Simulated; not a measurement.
# Run report: C2H5F3GeO, molecular dynamics (part 2 of 2)

Continued. System: C2H5F3GeO, SMILES FC(F)(F)C[O][GeH3]. Method: RKS PBE-d3bj/def2-SVP. The geometry comes from this level: PBE0-D4/def2-TZVP.

Geometry of the input (Å):
```
F  -1.5937  -1.2338  2.1171
C  -1.3147  -1.1300  0.8086
F  -2.4389  -0.7807  0.1811
F  -0.9666  -2.3413  0.3713
C  -0.2109  -0.1135  0.6076
O  0.0705  -0.0129  -0.7494
Ge 1.3702  1.0908  -1.2846
H  -0.5680  0.8307  1.0419
H  0.6477  -0.4596  1.1997
H  1.3972  0.9310  -2.8037
H  1.0020  2.5184  -0.8418
H  2.6822  0.6458  -0.6137
```

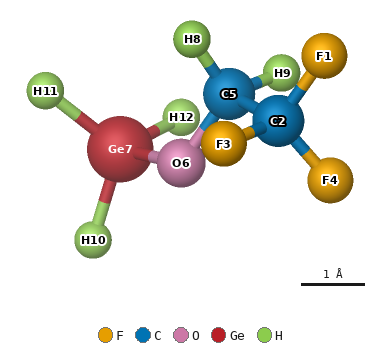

**Figure 1.** The geometry at step 14 of the log (ball-and-stick view, seen at a tilt; atoms are numbered from 1 in the order of the input).

## Trajectory as extended XYZ, continued
```
12
Properties=species:S:1:pos:R:3:forces:R:3 step=7 time_fs=3.5 energy=-68834.00828 temperature=353.9
F    -1.5847   -1.2503    2.1138   -0.1708   0.1135   0.5982
C    -1.2992   -1.1364    0.7976   -0.8814   0.6754   0.4042
F    -2.4268   -0.7411    0.1703   -0.3136  -0.2031  -0.2037
F    -0.9501   -2.3283    0.3829    0.2789  -1.4635  -0.8309
C    -0.2229   -0.1223    0.6148   -0.1229   0.1774  -0.6146
O     0.0492   -0.0144   -0.7675   -0.2007  -0.2068   0.5542
Ge    1.3684    1.0868   -1.2806    0.6035  -0.2666  -0.1261
H    -0.6647    0.7964    1.0682    0.4827   0.1978   0.0418
H     0.6065   -0.5404    1.2095    0.5747   0.3639   0.2213
H     1.5089    0.8163   -2.7897   -0.0539   0.0604  -0.0875
H     0.9068    2.5139   -0.9547    0.0757   0.3118   0.0898
H     2.6879    0.6337   -0.5471   -0.2723   0.2399  -0.0467
12
Properties=species:S:1:pos:R:3:forces:R:3 step=8 time_fs=4.0 energy=-68833.98909 temperature=366.0
F    -1.5837   -1.2528    2.1132   -0.1795   0.1213   0.5637
C    -1.2972   -1.1381    0.7959   -0.9925   0.7914   0.4651
F    -2.4251   -0.7356    0.1684   -0.2782  -0.2782  -0.1752
F    -0.9478   -2.3272    0.3834    0.2752  -1.5684  -0.8975
C    -0.2248   -0.1230    0.6146    0.0658   0.2066  -0.4376
O     0.0464   -0.0148   -0.7696   -0.1864  -0.1940   0.6435
Ge    1.3684    1.0862   -1.2802    0.5673  -0.2276  -0.1524
H    -0.6757    0.7962    1.0734    0.5887   0.0649  -0.0426
H     0.6085   -0.5498    1.2162    0.3664   0.5155   0.0450
H     1.5243    0.8023   -2.7885   -0.0657   0.0762  -0.0437
H     0.8916    2.5174   -0.9695    0.1198   0.2319   0.0732
H     2.6835    0.6341   -0.5373   -0.2807   0.2605  -0.0416
12
Properties=species:S:1:pos:R:3:forces:R:3 step=9 time_fs=4.5 energy=-68833.96502 temperature=360.0
F    -1.5824   -1.2553    2.1126   -0.1959   0.1281   0.5315
C    -1.2957   -1.1396    0.7944   -1.0723   0.9071   0.5199
F    -2.4232   -0.7303    0.1659   -0.2530  -0.3489  -0.1439
F    -0.9456   -2.3260    0.3835    0.2701  -1.6710  -0.9594
C    -0.2267   -0.1237    0.6142    0.2637   0.2239  -0.2234
O     0.0433   -0.0153   -0.7713   -0.1602  -0.1734   0.7108
Ge    1.3682    1.0855   -1.2797    0.5246  -0.1805  -0.1655
H    -0.6856    0.7965    1.0793    0.6916  -0.0689  -0.1317
H     0.6123   -0.5589    1.2236    0.1349   0.6704  -0.1461
H     1.5394    0.7877   -2.7866   -0.0771   0.0931  -0.0047
H     0.8756    2.5211   -0.9834    0.1694   0.1395   0.0538
H     2.6795    0.6354   -0.5265   -0.2959   0.2807  -0.0414
12
Properties=species:S:1:pos:R:3:forces:R:3 step=10 time_fs=5.0 energy=-68833.93704 temperature=325.1
F    -1.5810   -1.2574    2.1123   -0.2193   0.1342   0.5026
C    -1.2947   -1.1409    0.7934   -1.1140   1.0149   0.5484
F    -2.4214   -0.7252    0.1631   -0.2280  -0.4158  -0.1029
F    -0.9434   -2.3247    0.3835    0.2585  -1.7591  -1.0092
C    -0.2280   -0.1242    0.6134    0.4284   0.2250  -0.0015
O     0.0398   -0.0160   -0.7729   -0.1221  -0.1453   0.7615
Ge    1.3680    1.0849   -1.2791    0.4728  -0.1311  -0.1885
H    -0.6942    0.7967    1.0850    0.7861  -0.1853  -0.2155
H     0.6170   -0.5671    1.2309   -0.0859   0.8127  -0.3303
H     1.5533    0.7724   -2.7850   -0.0896   0.1150   0.0434
H     0.8606    2.5255   -0.9961    0.2215   0.0370   0.0326
H     2.6753    0.6371   -0.5161   -0.3084   0.2979  -0.0405
12
Properties=species:S:1:pos:R:3:forces:R:3 step=11 time_fs=5.5 energy=-68833.90727 temperature=303.6
F    -1.5795   -1.2592    2.1123   -0.2471   0.1372   0.4754
C    -1.2940   -1.1421    0.7929   -1.1405   1.1118   0.5505
F    -2.4199   -0.7204    0.1600   -0.1971  -0.4824  -0.0513
F    -0.9412   -2.3235    0.3834    0.2412  -1.8307  -1.0460
C    -0.2292   -0.1247    0.6126    0.5510   0.2270   0.1838
O     0.0361   -0.0167   -0.7745   -0.0815  -0.1142   0.8065
Ge    1.3677    1.0842   -1.2784    0.4052  -0.0834  -0.2360
H    -0.7019    0.7962    1.0906    0.8660  -0.2754  -0.2902
H     0.6211   -0.5737    1.2371   -0.2606   0.9252  -0.4812
H     1.5664    0.7580   -2.7843   -0.1036   0.1395   0.1059
H     0.8466    2.5301   -1.0086    0.2722  -0.0628   0.0146
H     2.6700    0.6390   -0.5063   -0.3051   0.3084  -0.0319
12
Properties=species:S:1:pos:R:3:forces:R:3 step=12 time_fs=6.0 energy=-68833.87878 temperature=299.5
F    -1.5777   -1.2606    2.1124   -0.2806   0.1360   0.4574
C    -1.2937   -1.1431    0.7928   -1.1509   1.1887   0.5285
F    -2.4187   -0.7160    0.1568   -0.1663  -0.5473   0.0049
F    -0.9389   -2.3226    0.3830    0.2171  -1.8805  -1.0699
C    -0.2307   -0.1253    0.6118    0.6294   0.2503   0.3163
O     0.0321   -0.0175   -0.7762   -0.0380  -0.0814   0.8434
Ge    1.3676    1.0836   -1.2777    0.3226  -0.0285  -0.2871
H    -0.7084    0.7955    1.0957    0.9290  -0.3450  -0.3556
H     0.6237   -0.5778    1.2413   -0.3759   0.9982  -0.5862
H     1.5795    0.7452   -2.7841   -0.1179   0.1625   0.1714
H     0.8322    2.5353   -1.0216    0.3274  -0.1698  -0.0012
H     2.6638    0.6412   -0.4961   -0.2960   0.3168  -0.0220
12
Properties=species:S:1:pos:R:3:forces:R:3 step=13 time_fs=6.5 energy=-68833.85475 temperature=292.7
F    -1.5759   -1.2619    2.1124   -0.3139   0.1363   0.4423
C    -1.2935   -1.1436    0.7928   -1.1545   1.2200   0.4963
F    -2.4174   -0.7116    0.1537   -0.1420  -0.6082   0.0581
F    -0.9365   -2.3218    0.3825    0.1851  -1.9003  -1.0825
C    -0.2322   -0.1262    0.6109    0.6756   0.2906   0.3845
O     0.0280   -0.0181   -0.7778    0.0078  -0.0530   0.8604
Ge    1.3674    1.0829   -1.2771    0.2376   0.0220  -0.3258
H    -0.7137    0.7940    1.0983    0.9690  -0.3781  -0.3915
H     0.6245   -0.5799    1.2430   -0.4288   1.0340  -0.6391
H     1.5932    0.7328   -2.7830   -0.1318   0.1823   0.2239
H     0.8175    2.5402   -1.0353    0.3831  -0.2719  -0.0133
H     2.6573    0.6435   -0.4852   -0.2872   0.3263  -0.0132
12
Properties=species:S:1:pos:R:3:forces:R:3 step=14 time_fs=7.0 energy=-68833.83764 temperature=282.2
F    -1.5742   -1.2631    2.1124   -0.3445   0.1365   0.4229
C    -1.2935   -1.1439    0.7927   -1.1620   1.2049   0.4598
F    -2.4161   -0.7073    0.1505   -0.1196  -0.6680   0.1093
F    -0.9342   -2.3217    0.3819    0.1446  -1.8863  -1.0819
C    -0.2341   -0.1275    0.6101    0.7096   0.3501   0.3898
O     0.0238   -0.0184   -0.7794    0.0530  -0.0306   0.8609
Ge    1.3672    1.0824   -1.2765    0.1558   0.0543  -0.3538
H    -0.7183    0.7917    1.0984    0.9891  -0.3814  -0.3991
H     0.6240   -0.5802    1.2419   -0.4352   1.0396  -0.6472
H     1.6074    0.7221   -2.7810   -0.1449   0.1963   0.2625
H     0.8042    2.5438   -1.0492    0.4290  -0.3484  -0.0188
H     2.6502    0.6464   -0.4737   -0.2749   0.3330  -0.0043
12
Properties=species:S:1:pos:R:3:forces:R:3 step=15 time_fs=7.5 energy=-68833.82793 temperature=261.9
F    -1.5725   -1.2641    2.1124   -0.3753   0.1354   0.3976
C    -1.2939   -1.1442    0.7923   -1.1513   1.1719   0.4308
F    -2.4150   -0.7032    0.1475   -0.1032  -0.7262   0.1561
F    -0.9318   -2.3221    0.3812    0.0968  -1.8491  -1.0733
C    -0.2360   -0.1289    0.6092    0.7305   0.4190   0.3560
O     0.0196   -0.0187   -0.7811    0.0993  -0.0102   0.8541
Ge    1.3671    1.0820   -1.2760    0.0716   0.0749  -0.3865
H    -0.7208    0.7895    1.0976    0.9878  -0.3683  -0.3937
H     0.6227   -0.5783    1.2394   -0.4103   1.0175  -0.6298
H     1.6217    0.7134   -2.7792   -0.1581   0.2072   0.3011
H     0.7927    2.5463   -1.0626    0.4655  -0.4055  -0.0206
H     2.6422    0.6507   -0.4618   -0.2532   0.3334   0.0081
12
Properties=species:S:1:pos:R:3:forces:R:3 step=16 time_fs=8.0 energy=-68833.82412 temperature=244.8
F    -1.5708   -1.2650    2.1125   -0.4040   0.1364   0.3694
C    -1.2942   -1.1444    0.7917   -1.1356   1.1323   0.4167
F    -2.4140   -0.6993    0.1446   -0.0857  -0.7826   0.1981
F    -0.9293   -2.3228    0.3807    0.0480  -1.8044  -1.0657
C    -0.2376   -0.1304    0.6084    0.7367   0.4786   0.2777
O     0.0155   -0.0191   -0.7832    0.1473   0.0107   0.8470
Ge    1.3670    1.0817   -1.2754   -0.0173   0.0864  -0.4336
H    -0.7210    0.7865    1.0957    0.9597  -0.3229  -0.3712
H     0.6208   -0.5742    1.2359   -0.3522   0.9677  -0.5883
H     1.6346    0.7055   -2.7780   -0.1699   0.2190   0.3445
H     0.7821    2.5481   -1.0757    0.4961  -0.4501  -0.0196
H     2.6339    0.6560   -0.4507   -0.2229   0.3288   0.0250
12
Properties=species:S:1:pos:R:3:forces:R:3 step=17 time_fs=8.5 energy=-68833.82441 temperature=240.7
F    -1.5693   -1.2660    2.1125   -0.4296   0.1414   0.3370
C    -1.2947   -1.1444    0.7910   -1.1181   1.0607   0.4108
F    -2.4130   -0.6956    0.1418   -0.0705  -0.8340   0.2362
F    -0.9269   -2.3237    0.3804   -0.0034  -1.7445  -1.0549
C    -0.2393   -0.1320    0.6076    0.7370   0.5359   0.1619
O     0.0114   -0.0194   -0.7852    0.1946   0.0339   0.8314
Ge    1.3668    1.0815   -1.2750   -0.1031   0.0884  -0.4833
H    -0.7201    0.7822    1.0937    0.9118  -0.2436  -0.3341
H     0.6188   -0.5683    1.2302   -0.2658   0.8923  -0.5160
H     1.6449    0.6978   -2.7773   -0.1780   0.2313   0.3901
H     0.7721    2.5494   -1.0887    0.5234  -0.4855  -0.0164
H     2.6264    0.6622   -0.4398   -0.1984   0.3237   0.0372
12
Properties=species:S:1:pos:R:3:forces:R:3 step=18 time_fs=9.0 energy=-68833.82767 temperature=237.0
F    -1.5679   -1.2670    2.1130   -0.4522   0.1480   0.2929
C    -1.2953   -1.1439    0.7903   -1.1013   0.9608   0.4150
F    -2.4118   -0.6920    0.1391   -0.0644  -0.8783   0.2724
F    -0.9249   -2.3245    0.3799   -0.0543  -1.6720  -1.0368
C    -0.2413   -0.1335    0.6070    0.7382   0.6047   0.0101
O     0.0073   -0.0197   -0.7868    0.2413   0.0593   0.8012
Ge    1.3667    1.0814   -1.2744   -0.1825   0.0798  -0.5260
H    -0.7180    0.7780    1.0910    0.8455  -0.1440  -0.2834
H     0.6167   -0.5601    1.2227   -0.1507   0.7920  -0.4121
H     1.6545    0.6907   -2.7768   -0.1849   0.2424   0.4364
H     0.7627    2.5500   -1.1012    0.5471  -0.5124  -0.0120
H     2.6195    0.6690   -0.4284   -0.1819   0.3196   0.0422
12
Properties=species:S:1:pos:R:3:forces:R:3 step=19 time_fs=9.5 energy=-68833.83310 temperature=245.3
F    -1.5664   -1.2677    2.1136   -0.4762   0.1494   0.2528
C    -1.2960   -1.1433    0.7900   -1.0678   0.8508   0.4036
F    -2.4104   -0.6885    0.1365   -0.0636  -0.9175   0.3094
F    -0.9231   -2.3255    0.3788   -0.1071  -1.5805  -1.0050
C    -0.2434   -0.1347    0.6067    0.7186   0.6596  -0.1900
O     0.0033   -0.0200   -0.7883    0.2847   0.0814   0.7710
Ge    1.3666    1.0812   -1.2739   -0.2556   0.0631  -0.5644
H    -0.7149    0.7735    1.0872    0.7566  -0.0127  -0.2142
H     0.6141   -0.5492    1.2147    0.0015   0.6670  -0.2816
H     1.6637    0.6847   -2.7764   -0.1900   0.2505   0.4804
H     0.7540    2.5496   -1.1139    0.5660  -0.5269  -0.0052
H     2.6122    0.6759   -0.4160   -0.1670   0.3158   0.0432
12
Properties=species:S:1:pos:R:3:forces:R:3 step=20 time_fs=10.0 energy=-68833.84058 temperature=266.6
F    -1.5648   -1.2683    2.1142   -0.5028   0.1476   0.2196
C    -1.2971   -1.1427    0.7900   -0.9931   0.7258   0.3688
F    -2.4092   -0.6854    0.1341   -0.0691  -0.9545   0.3447
F    -0.9212   -2.3270    0.3774   -0.1703  -1.4576  -0.9581
C    -0.2454   -0.1354    0.6061    0.6789   0.6542  -0.4120
O    -0.0005   -0.0201   -0.7897    0.3234   0.1016   0.7303
Ge    1.3665    1.0807   -1.2735   -0.3135   0.0341  -0.5865
H    -0.7104    0.7675    1.0828    0.6326   0.1819  -0.1217
H     0.6108   -0.5361    1.2069    0.1853   0.5208  -0.1367
H     1.6727    0.6785   -2.7748   -0.1908   0.2542   0.5100
H     0.7467    2.5476   -1.1271    0.5751  -0.5206   0.0037
H     2.6041    0.6831   -0.4019   -0.1557   0.3124   0.0379
```

## Summary

```csv
quantity,value
outcome,finished
mean temperature over the second half,273 K
trajectory,"20 steps, 10 fs"
ensemble,nvt_langevin
temperature in the input,500 K
time step,0.5 fs
potential energy (last step),−68833.8406 eV
mean-field energy (last step),−68833.6160 eV
dispersion energy (last step),−0.2246 eV
SCF solution under orbital rotations (last step),stable
largest force (length of the vector) (last step),1.753 eV/Å
dipole moment (last step),2.98 D
wall time,30 s (CPU time 1.8 min)
peak memory,0.22 GiB
```

## Notes

So short a trajectory is not equilibrated. The logged temperature at the start can lie below the typed one, since it is counted over all degrees of freedom. The mean temperature stays far from the 500 K of the thermostat over the second half: the run isn't equilibrated.

Hardware: 4 threads of Intel Xeon Platinum 8488C. The host was shared, and the program was a development build.
